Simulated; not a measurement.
C3H8Si: several calculations on one system

Part 1: Relaxation

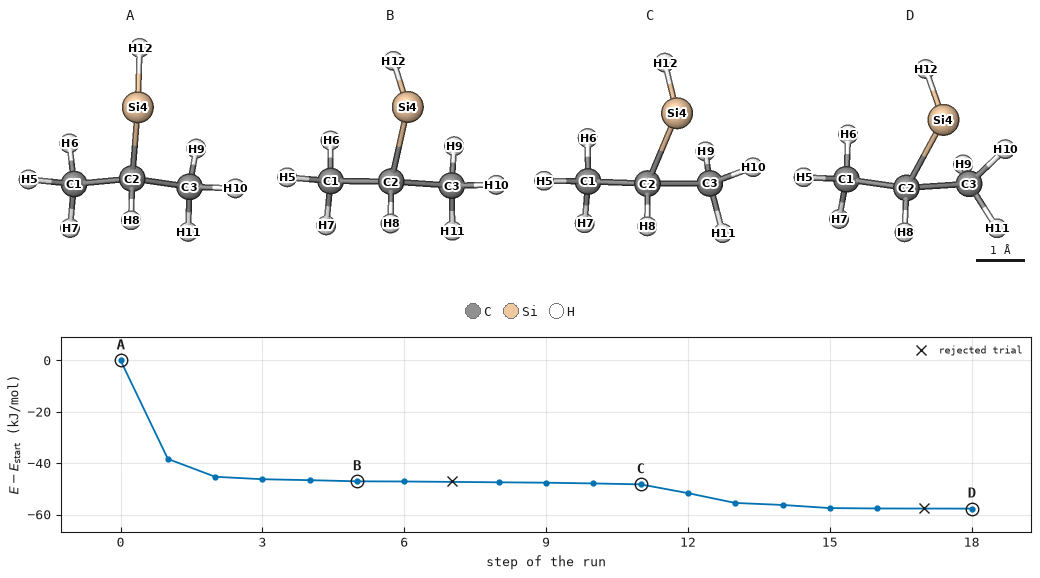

Frames of a relaxation of C$_{3}$H$_{8}$Si, marked on the history of the run. A ball-and-stick model, seen at a tilt.

The run was meant to prepare an end point of a later path (torsion) calculation, from a guessed geometry; whether the relaxed structure still is that end point isn't judged here.

Method: RKS PBE-D4/def2-SVP. Set-up: no spin polarisation; force threshold 0.015 eV/Å; at most 40 steps.

> Describe the path.

The atom that moves furthest after the best rigid fit is H11 (0.87 Å). By element the largest moves are H 0.87 Å, Si 0.60 Å, C 0.24 Å. Near-neighbour distances that change, for instance: Si4–H10 2.995 → 1.954 Å, C3–Si4 2.767 → 2.327 Å, C2–Si4 1.823 → 1.936 Å, C3–H10 1.120 → 1.170 Å. Bond angles that change, for instance: C3–C2–Si4 112.0° → 83.3°, C2–Si4–H12 110.9° → 92.7°, C1–C2–Si4 115.7° → 122.7°. Among other motions, groups turn about C2–C3 by about 50°. After 16 accepted moves (18 points after the start) the energy has fallen by 57.7 kJ/mol. The largest force component goes from 2.4 to 0.0061 eV/Å. The line search rejected the trial steps at points 7, 17 of the run, counted from 0. From step 0 to 5: H12 moves most (0.38 Å), energy −47.1 kJ/mol. From step 5 to 11: H10 moves most (0.38 Å), energy −1.19 kJ/mol. From step 11 to 18: H11 moves most (0.46 Å), energy −9.45 kJ/mol.

Part 2: Relaxation

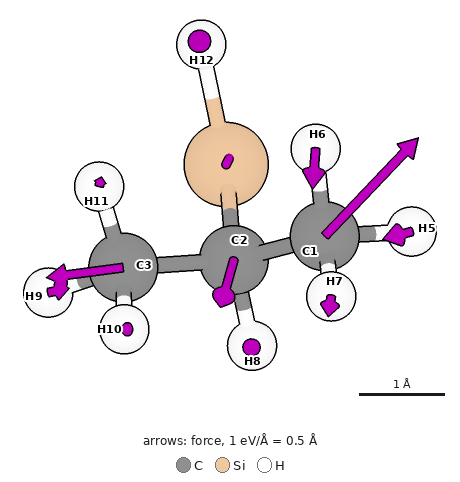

Starting geometry of C$_{3}$H$_{8}$Si with the computed forces as purple arrows. The picture is a ball-and-stick view, seen from a free direction.

The run was meant to prepare an end point of a later path (torsion) calculation, from a guessed geometry; whether the relaxed structure still is that end point isn't judged here.

Level of theory: RKS PBE-D4/def2-SVP. (no spin polarisation; force threshold 0.015 eV/Å; at most 40 steps)

> Is this structure relaxed? If not, where do the atoms go?

It isn't relaxed: the largest force vector, on a C atom, is 3.29 eV/Å. The final displacements have little in common with the starting forces (cosine between the two patterns 0.08). The atom that moves furthest after the best rigid fit is an H atom (0.88 Å). By element the largest moves are H 0.88 Å, Si 0.61 Å, C 0.24 Å. Near-neighbour distances that change, for instance: H–Si 3.016 → 1.952 Å, C–Si 2.767 → 2.326 Å, C–Si 1.823 → 1.936 Å, C–H 1.153 → 1.110 Å. Bond angles that change, for instance: C–C–Si 112.0° → 83.3°, C–Si–H 110.9° → 92.8°, C–C–Si 115.7° → 122.6°. Among other motions, groups turn about C–C by about 50°. After 17 accepted moves (21 points after the start) the energy has fallen by 57.4 kJ/mol. The largest force component goes from 2.4 to 0.011 eV/Å. The line search rejected the trial steps at points 6, 8, 16, 19 of the run, counted from 0. The run took 32 s on 2 threads of Intel(R) Xeon(R) Platinum 8375C CPU @ 2.90GHz (Ice Lake), on a shared host, peak memory 0.15 GiB.

Part 3: Path

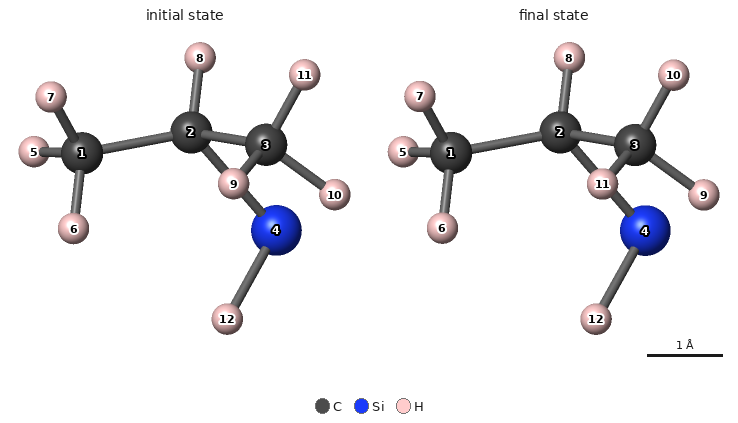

The two relaxed end points of a path for C3H8Si. The picture is a ball-and-stick view, seen at a tilt.

All numbers below come from RKS PBE-D4/def2-SVP.

The input:
```yaml
crystal:
  periodic: [false, false, false]
  atoms:
    - { symbol: C, position_ang: [-0.253753, 0.916368, -1.082057] }
    - { symbol: C, position_ang: [0.106915, -0.427294, -0.461256] }
    - { symbol: C, position_ang: [0.796399, -0.358287, 0.908765] }
    - { symbol: Si, position_ang: [-1.17863, -1.517004, 0.491983] }
    - { symbol: H, position_ang: [-0.851477, 0.783387, -2.006713] }
    - { symbol: H, position_ang: [-0.861724, 1.527345, -0.382692] }
    - { symbol: H, position_ang: [0.647664, 1.507346, -1.358353] }
    - { symbol: H, position_ang: [0.699973, -1.047724, -1.162634] }
    - { symbol: H, position_ang: [0.7372, 0.644233, 1.372491] }
    - { symbol: H, position_ang: [0.291844, -1.061886, 1.695405] }
    - { symbol: H, position_ang: [1.834418, -0.744187, 0.924295] }
    - { symbol: H, position_ang: [-1.891729, -0.277397, 1.094866] }
basis:
  gaussian: { orbitals: def2-SVP }
hamiltonian:
  xc: pbe
  dispersion: d4
neb:
  order_check: false
  images: 7
  f_tol: 0.03
  max_iterations: 60
  initial_path: idpp
  final_atoms:
    - { symbol: C, position_ang: [-0.15861113, 0.87658954, -1.13295424] }
    - { symbol: C, position_ang: [0.02860186, -0.46493963, -0.43558913] }
    - { symbol: C, position_ang: [0.76984562, -0.41397496, 0.90776364] }
    - { symbol: Si, position_ang: [-1.36423155, -1.29352145, 0.62294211] }
    - { symbol: H, position_ang: [-0.80938325, 0.7759916, -2.0254219] }
    - { symbol: H, position_ang: [-0.64096451, 1.61208442, -0.455974] }
    - { symbol: H, position_ang: [0.80589328, 1.31016156, -1.47920937] }
    - { symbol: H, position_ang: [0.50125664, -1.20613214, -1.11081776] }
    - { symbol: H, position_ang: [0.19937965, -0.98981011, 1.7518785] }
    - { symbol: H, position_ang: [1.74180455, -0.9448183, 0.91930442] }
    - { symbol: H, position_ang: [0.87111281, 0.61248561, 1.30733107] }
    - { symbol: H, position_ang: [-1.86760398, 0.07078385, 1.16484666] }
```

Run as
```bash
dft run input.yaml --threads 2 --pin off --max-ram 3072MiB --backend cpu --events-out ev --progress --plain --runs-dir out
```

> Predict the minimum-energy path and its barrier.

The two ends have the same energy, and the highest point, image 4, lies 11.3 kJ/mol above the start. The motion is a rotation about the C2–C3 bond by about 120°. No bond forms or breaks between the ends. Among the angles between lasting bonds that change up to the highest image: C3–C2–Si4 83.3° → 94.3°, H10–C3–H11 100.7° → 107.2°. The band converged in 7 iterations. The largest component of the band force went from 1.3 to 0.02 eV/Å. The climbing image converged on the top of the path. Its vibrational analysis gives one imaginary mode (148i cm⁻¹), as a transition state must have.

Energies of the converged images:

| image | path (Å) | E (kJ/mol) |
| --- | --- | --- |
| 0 | 0.00 | 0.0 |
| 1 | 0.50 | 3.6 |
| 2 | 1.00 | 9.0 |
| 3 | 1.50 | 10.5 |
| 4 | 2.00 | 11.3 |
| 5 | 2.44 | 9.5 |
| 6 | 2.89 | 5.4 |
| 7 | 3.34 | 1.7 |
| 8 | 3.78 | 0.0 |

The geometry at the top of the path:

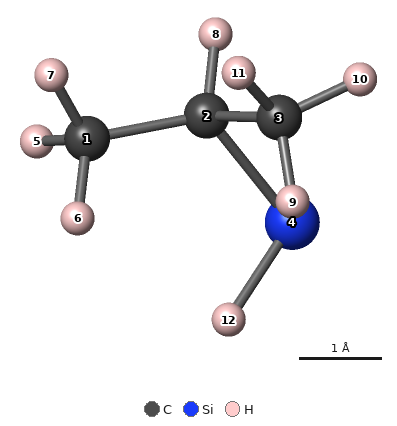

The run took 73 s on 2 threads of Intel(R) Xeon(R) Platinum 8375C CPU @ 2.90GHz (Ice Lake), on a shared host, peak memory 0.16 GiB.
